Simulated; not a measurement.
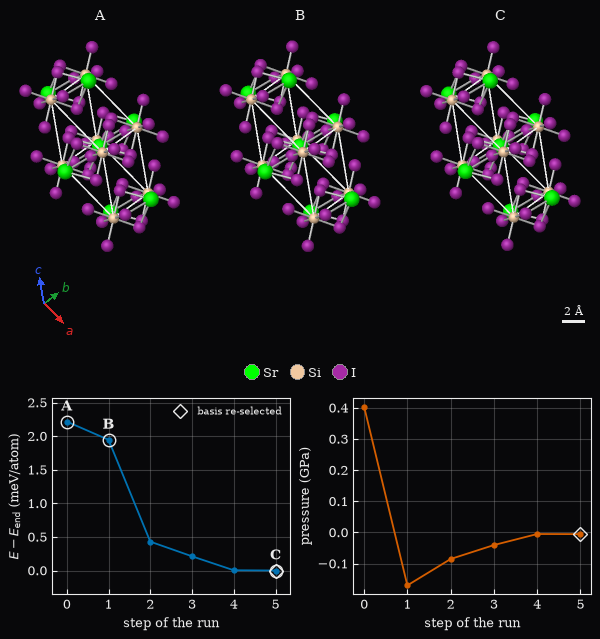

Frames of a relaxation of crystalline SrSiI6 (built on the LaAlH6-166 type type), marked on the history of the run. The picture is a ball-and-stick view of the cell of the calculation, seen slightly off an axis.

Computed with DFT, r2SCAN+rVV10, plane waves, PAW. Settings: plane-wave cutoff 500 eV; k-point mesh 4 × 4 × 4; occupations fermi dirac; smearing width 0.03 eV; no spin polarisation; cell and atoms relaxed; force threshold 0.01 eV/Å; at most 120 steps.

Question: What happens along the run?

Answer: Over 4 accepted moves (5 points after the start) the energy falls by 2.2 meV per atom. The largest force component goes from 0.069 to 0.0023 eV/Å. Pressure: 0.40 GPa at the start and −0.01 GPa at the end. At 1 point the geometry stayed and the basis and grid were re-selected for the new cell (energy shift of less than 0.05 meV per atom at most each time). The largest moves relative to the cell, 0.033 Å, are those of I atoms. Si and Sr stay in place. The drawn cell changes as follows: a = b = c 7.617 → 7.563 Å (−0.7 %), α 108.8° → 108.2°, β 108.8° → 108.2°, γ 108.8° → 108.2°; the volume changes by −0.1 %. Some distances before and after: I–Sr 3.261 → 3.314 Å. The space group stays R-3m (No. 166). Energy changes below include the shifts from bases selected anew. From step 0 to 1: I atoms move most (0.04 Å), volume +1.7 %, energy −0.3 meV per atom. From step 1 to 5: I atoms move most (0.02 Å), volume −1.8 %, energy −1.9 meV per atom.

| step | E − E(0), meV/atom | largest force component, eV/Å | pressure, GPa | volume, Å³/atom | note |
| --- | --- | --- | --- | --- | --- |
| 0 | 0.00 | 0.0692 | 0.40 | 43.501 |  |
| 1 | -0.27 | 0.1219 | -0.17 | 44.245 |  |
| 2 | -1.79 | 0.0115 | -0.09 | 44.064 |  |
| 3 | -2.01 | 0.0137 | -0.04 | 43.765 |  |
| 4 | -2.21 | 0.0023 | -0.01 | 43.445 |  |
| 5 | -2.22 | 0.0023 | -0.01 | 43.445 | same geometry, new basis |

Run time: the r2SCAN+rVV10 relaxation behind this (8 atoms in its input) took 1.7 min on 4 threads of Arm Neoverse V1, with a peak memory of 2.1 GiB. The command was `dft run input.yaml --threads 4 --pin off --max-ram 4608MiB --backend cpu --events-out ev --progress --plain --runs-dir out`. The host was shared, and the program was a development build.
